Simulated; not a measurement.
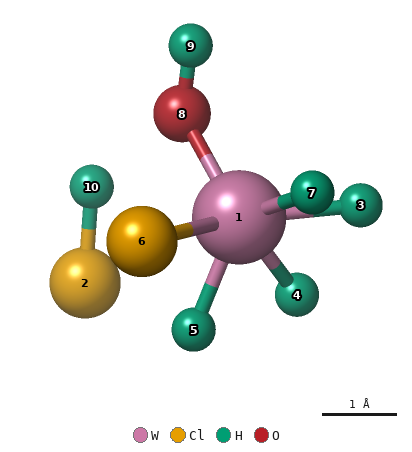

WH₆OCl₂, before the relaxation. Style: ball-and-stick. Shown from a free direction.

The run was meant to prepare an end point of a later path (reaction) calculation, from a guessed geometry; whether the relaxed structure still is that end point isn't judged here.

These are results of RKS PBE0/def2-SVP, not measurements.

Input file:
```yaml
crystal:
  periodic: [false, false, false]
  atoms:
    - { symbol: W, position_ang: [0.22483, -0.488892, -0.222465] }
    - { symbol: Cl, position_ang: [-0.166424, -0.098965, 3.324983] }
    - { symbol: H, position_ang: [1.216647, 0.607519, -1.031086] }
    - { symbol: H, position_ang: [0.230802, 1.136681, 0.224742] }
    - { symbol: H, position_ang: [-1.14891, 0.146925, 0.461424] }
    - { symbol: Cl, position_ang: [-1.474307, -1.971716, -0.877017] }
    - { symbol: H, position_ang: [0.353885, -0.611058, -1.881585] }
    - { symbol: O, position_ang: [1.421699, -1.441591, 0.905901] }
    - { symbol: H, position_ang: [2.072774, -2.05784, 0.534629] }
    - { symbol: H, position_ang: [0.786503, -0.955062, 2.961974] }
basis:
  gaussian: { orbitals: def2-SVP }
hamiltonian:
  xc: pbe0
relax:
  f_tol: 0.03
  max_steps: 50
```

Run as
```bash
dft run input.yaml --threads 2 --pin off --max-ram 3072MiB --backend cpu --events-out ev --progress --plain --runs-dir out
```

### What does the optimiser find from here?

After 8 accepted moves (10 points after the start) the energy has fallen by 6.67 kJ/mol. The largest force component goes from 0.84 to 0.017 eV/Å. The line search rejected the trial steps at points 1, 8 of the run, counted from 0. The largest move after the best rigid fit is that of Cl2, 0.42 Å. By element the largest moves are Cl 0.42 Å, H 0.17 Å, O 0.13 Å, W 0.06 Å. Among the contacts that change: W1–Cl2 3.590 → 3.942 Å, W1–O8 1.901 → 1.854 Å, Cl2–H10 1.331 → 1.292 Å. Among the angles between lasting bonds that change: W1–O8–H9 120.9° → 125.9°, H5–W1–O8 117.9° → 115.4°, H4–W1–O8 108.9° → 106.6°. Cost: 59 s on 2 threads of Intel(R) Xeon(R) Platinum 8259CL CPU @ 2.50GHz (Skylake/Cascade Lake), with other jobs on the host, peak memory 0.29 GiB.

Step by step:

```json
{"step": "0", "E − E(0), kJ/mol": "0.00", "largest force component, eV/Å": "0.8357", "note": ""}
{"step": "1", "E − E(0), kJ/mol": "0.48", "largest force component, eV/Å": "1.1843", "note": "rejected"}
{"step": "2", "E − E(0), kJ/mol": "-4.69", "largest force component, eV/Å": "0.4162", "note": ""}
{"step": "3", "E − E(0), kJ/mol": "-5.93", "largest force component, eV/Å": "0.1529", "note": ""}
{"step": "4", "E − E(0), kJ/mol": "-6.01", "largest force component, eV/Å": "0.2546", "note": ""}
{"step": "5", "E − E(0), kJ/mol": "-6.38", "largest force component, eV/Å": "0.0847", "note": ""}
{"step": "6", "E − E(0), kJ/mol": "-6.49", "largest force component, eV/Å": "0.1509", "note": ""}
{"step": "7", "E − E(0), kJ/mol": "-6.62", "largest force component, eV/Å": "0.0505", "note": ""}
{"step": "8", "E − E(0), kJ/mol": "-6.61", "largest force component, eV/Å": "0.0484", "note": "rejected"}
{"step": "9", "E − E(0), kJ/mol": "-6.65", "largest force component, eV/Å": "0.0282", "note": ""}
{"step": "10", "E − E(0), kJ/mol": "-6.67", "largest force component, eV/Å": "0.0168", "note": ""}
```

The structure at the end:

```xyz
10

W     0.2337   -0.4615   -0.2786
Cl   -0.1039   -0.3546    3.6470
H     1.2389    0.5794   -1.1453
H     0.2768    1.1789    0.1119
H    -1.1240    0.2172    0.3997
Cl   -1.4819   -1.9710   -0.8259
H     0.3471   -0.6859   -1.9295
O     1.3713   -1.3180    0.9082
H     2.0470   -1.9734    0.6756
H     0.7126   -0.9451    2.8385
```

After the run, drawn alike:

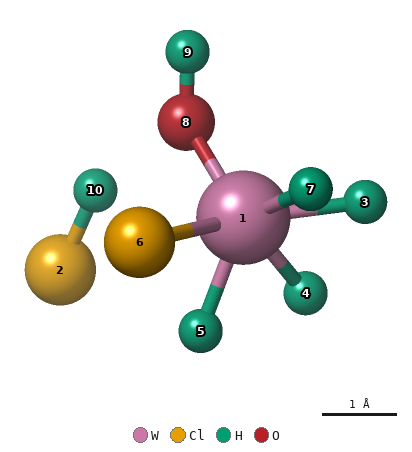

Limits of the set-up: the start holds two separate molecules, 2.2 Å apart at their closest, whose relative position is a soft coordinate and is computed without a dispersion correction.
